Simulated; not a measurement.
**Two runs on CH4AlFO2**

System: CH4AlFO2.
Method of the first run: RKS B3LYP-D4/def2-SVPD.

Text and figures count atoms from 1; the logs count them from 0 in places.

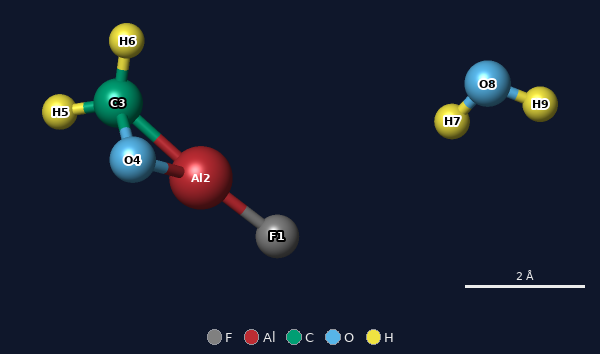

Figure 1. The structure (ball-and-stick view, seen at a tilt; atoms are numbered from 1 in the order of the input). Sticks mark near contacts. Bond lengths as drawn: Al–C 1.88 Å, Al–F 1.66 Å, Al–O 1.72 Å, C–H 1.10 Å, C–O 1.52 Å and H–O 0.96 Å.

**Input, the first run**
```yaml
crystal:
  periodic: [false, false, false]
  atoms:
    - { symbol: F, position_ang: [2.052897, 0.015368, 1.0e-06] }
    - { symbol: Al, position_ang: [0.394304, 0.14795, -2.0e-06] }
    - { symbol: C, position_ang: [-1.421241, 0.651284, 1.0e-06] }
    - { symbol: O, position_ang: [-1.02596, -0.814602, 0.0] }
    - { symbol: H, position_ang: [-1.972846, 0.935656, -0.905079] }
    - { symbol: H, position_ang: [-1.972844, 0.935655, 0.905081] }
    - { symbol: H, position_ang: [3.35, 1.34, 3.01] }
    - { symbol: O, position_ang: [3.35, 1.34, 3.974195] }
    - { symbol: H, position_ang: [4.279743, 1.34, 4.229653] }
basis:
  gaussian: { orbitals: def2-SVPD }
hamiltonian:
  xc: { name: B3LYP }
  dispersion: d4
output:
  forces: true
```

Launched with:
```bash
dft run input.yaml --threads 1 --pin off --max-ram 2560MiB --backend cpu --events-out ev --progress --plain --runs-dir out
```

Hardware: 1 thread of Arm Neoverse V2, 24 GiB of memory available, shared host.

**Output (the first run)**
```
Engine: dft, aarch64-unknown-linux-gnu
Functional definition: B3LYP
  parameter a0 = 0.2
  parameter ax = 0.72
  parameter ac = 0.81
  exchange = (1 - a0 - ax)*slater_x + ax*b88_x + a0*exact_x
  correlation = (1 - ac)*vwn_rpa_c + ac*lyp_c
1218 factors; their error is unknown
mean field evaluation 1: about -14489.5347 eV, gradient 8.6e1 eV
mean field evaluation 2: about -14412.3244 eV, gradient 2.0e2 eV
mean field evaluation 4: about -14503.8010 eV, gradient 1.5e1 eV
mean field evaluation 8: about -14504.1642 eV, gradient 7.5e-2 eV
mean field evaluation 16: about -14504.2158 eV, gradient 3.2e-5 eV
mean field -14504.21583195 eV, -533.0201005135 hartree, gradient 3.2e-5 eV, S^2 0.000000; 0 other end points of the search recorded, 0 dependent functions left out
the calculation of the forces begins
reference -14504.21616033 eV, -533.0201125814 hartree; 24, 24 occupied and 121, 121 virtual orbitals, 1218 factors
Total energy: -14504.37666296 eV, -533.0260109443 hartree
Atom 0 at     2.052897     0.015368     0.000001 Å, force     0.075547     0.022219     0.032448 eV/Å
Atom 1 at     0.394304     0.147950    -0.000002 Å, force    -0.092340    -0.014120     0.022234 eV/Å
Atom 2 at    -1.421241     0.651284     0.000001 Å, force    -0.010512    -0.006025    -0.003074 eV/Å
Atom 3 at    -1.025960    -0.814602     0.000000 Å, force     0.017370     0.009512    -0.011564 eV/Å
Atom 4 at    -1.972846     0.935656    -0.905079 Å, force     0.002841     0.001691    -0.000928 eV/Å
Atom 5 at    -1.972844     0.935655     0.905081 Å, force     0.009076     0.002178     0.000110 eV/Å
Atom 6 at     3.350000     1.340000     3.010000 Å, force     0.042979    -0.020824    -0.016702 eV/Å
Atom 7 at     3.350000     1.340000     3.974195 Å, force    -0.044054     0.010150    -0.016364 eV/Å
Atom 8 at     4.279743     1.340000     4.229653 Å, force    -0.000907    -0.004780    -0.006160 eV/Å
Dipole moment:     0.392254     0.376874    -0.235869 e Å
```

The input of the second run differs as follows (lines with − go, lines with + come):
```diff
-    - { symbol: H, position_ang: [3.35, 1.34, 3.01] }
-    - { symbol: O, position_ang: [3.35, 1.34, 3.974195] }
-    - { symbol: H, position_ang: [4.279743, 1.34, 4.229653] }
+    - { symbol: H, position_ang: [-2.68, 0.0, 3.01] }
+    - { symbol: O, position_ang: [-2.68, 0.0, 3.974195] }
+    - { symbol: H, position_ang: [-1.750257, 0.0, 4.229653] }
```

What does this change do to the results?

With the same method and basis, the second run lies 0.32 kcal/mol higher.

**Output (the second run)**
```
Engine: dft, aarch64-unknown-linux-gnu
Functional definition: B3LYP
  parameter a0 = 0.2
  parameter ax = 0.72
  parameter ac = 0.81
  exchange = (1 - a0 - ax)*slater_x + ax*b88_x + a0*exact_x
  correlation = (1 - ac)*vwn_rpa_c + ac*lyp_c
1218 factors; their error is unknown
mean field evaluation 1: about -14489.5746 eV, gradient 8.6e1 eV
mean field evaluation 2: about -14417.1329 eV, gradient 1.9e2 eV
mean field evaluation 4: about -14503.7814 eV, gradient 1.5e1 eV
mean field evaluation 8: about -14504.1392 eV, gradient 6.3e-2 eV
mean field evaluation 16: about -14504.1892 eV, gradient 4.6e-5 eV
mean field -14504.18920426 eV, -533.0191219639 hartree, gradient 4.6e-5 eV, S^2 0.000000; 0 other end points of the search recorded, 0 dependent functions left out
the calculation of the forces begins
reference -14504.18951963 eV, -533.0191335536 hartree; 24, 24 occupied and 121, 121 virtual orbitals, 1218 factors
Total energy: -14504.36266768 eV, -533.0254966273 hartree
Atom 0 at     2.052897     0.015368     0.000001 Å, force    -0.039380     0.009156     0.008509 eV/Å
Atom 1 at     0.394304     0.147950    -0.000002 Å, force     0.061380    -0.005197    -0.044564 eV/Å
Atom 2 at    -1.421241     0.651284     0.000001 Å, force     0.036136    -0.031598    -0.011023 eV/Å
Atom 3 at    -1.025960    -0.814602     0.000000 Å, force    -0.023437     0.009643     0.052225 eV/Å
Atom 4 at    -1.972846     0.935656    -0.905079 Å, force    -0.009983     0.009662     0.023473 eV/Å
Atom 5 at    -1.972844     0.935655     0.905081 Å, force    -0.025727     0.042528    -0.007660 eV/Å
Atom 6 at    -2.680000     0.000000     3.010000 Å, force    -0.009959    -0.073649    -0.032874 eV/Å
Atom 7 at    -2.680000     0.000000     3.974195 Å, force     0.028219     0.063924     0.003301 eV/Å
Atom 8 at    -1.750257     0.000000     4.229653 Å, force    -0.017248    -0.024469     0.008612 eV/Å
Dipole moment:     0.425215     0.379033    -0.277389 e Å
```

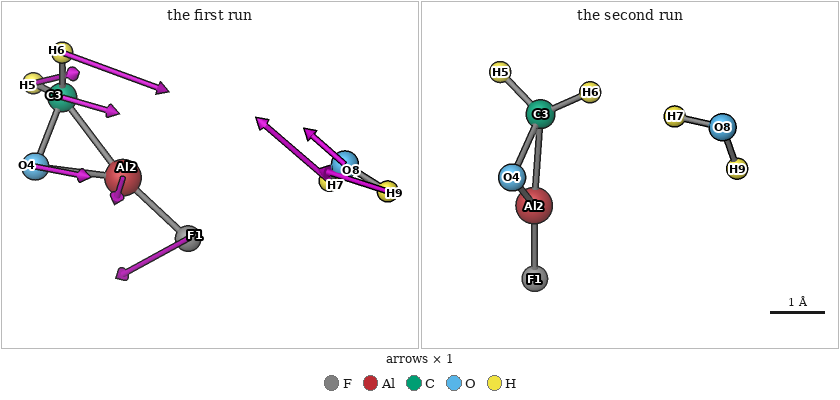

Figure 2. The two input geometries at one scale (ball-and-stick view, seen at a tilt). The pink arrows on the first give the shifts of the atoms after the best rigid fit, at true length. The atom that moves furthest after the best rigid fit is H6 (2.15 Å). Largest moves by element: H 2.15 Å, F 2.12 Å, O 1.25 Å, C 1.22 Å, Al 0.73 Å.

**The two runs side by side**

| quantity | the first run | the second run |
| --- | --- | --- |
| outcome | converged | converged |
| total energy (hartree) | −533.026011 | −533.025497 |
| largest force (eV/Å) | 0.096 | 0.081 |
| basis functions | 145 | 145 |
| wall time (shared host) | 5.7 s | 5.9 s |
